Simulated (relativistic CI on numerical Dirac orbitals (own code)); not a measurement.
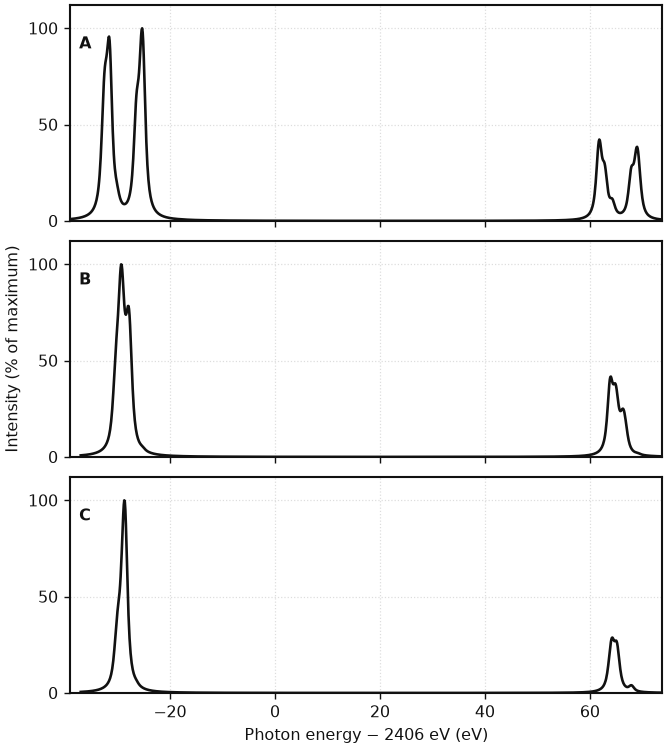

L₂,₃ X-ray absorption of Nb⁴⁺, [Kr] 4d, in 3 environments. Multiplet model: relativistic Dirac–Coulomb–Breit theory, one configuration a step, Slater integrals scaled by 0.7, 300 K, Voigt broadening (Lorentzian 0.96 eV, Gaussian 0.5 eV full widths), computed with a radial Dirac CI code.

(1) a field of D4h symmetry with 10Dq = 13,200, Ds = 1,290, Dt = 1,160 cm⁻¹
(2) a field of Oh symmetry with 10Dq = 51,200 cm⁻¹
(3) no crystal field (free ion)

Match the spectra to the environments.

Answer. A is (2), maxima at 2374.4 eV (96), 2380.7 eV (100), 2467.8 eV (42) and 2475.0 eV (38); B is (1), maxima at 2376.7 eV (100), 2378.0 eV (78), 2470.0 eV (42) and 2472.3 eV (25); C is (3), maxima at 2377.3 eV (100) and 2470.3 eV (29) (heights in % of each maximum). The ground-state spin is S = 0.50 in all.

Limits of the model: free-ion energies, so absolute edge positions are off by a few eV from solids.
